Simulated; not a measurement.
# Bands of 1T-TiO₂ monolayer along high-symmetry lines in an electric field

1T-TiO₂ monolayer; a = 2.977 Å in the plane. Computed with PBE (a plane-wave cutoff of 420 eV and 18 × 18 × 1 k-points). The field stands at right angles to the layer. Each panel has its zero at its own valence-band top.

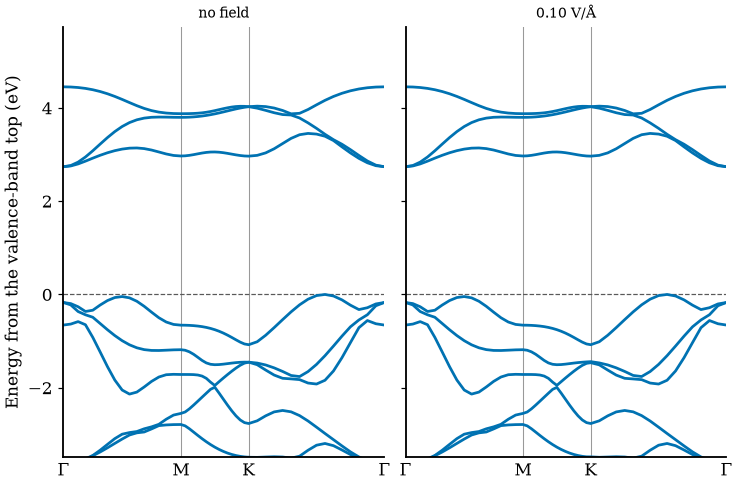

| field | gap on the path (eV) | smallest vertical gap (eV) | valence top | conduction bottom |
| --- | --- | --- | --- | --- |
| no field | 2.74 | 2.91 | between Γ and K (about 44 % of the way from Γ) | Γ |
| 0.10 V/Å | 2.74 | 2.91 | between Γ and K (about 44 % of the way from Γ) | Γ |

The gap on this path changes by less than 0.01 eV. PBE as a rule gives too small a gap, so the measured one is probably larger.

Run times and hardware (PBE-D3(BJ), TiO2, 3 atoms, k-mesh 18×18×1, cutoff 420 eV), all on 2 threads of Arm Neoverse V2, shared host:

| run | wall time |
| --- | --- |
| SCF, bands and DOS | 8.5 s |
| SCF and bands | 10 s |
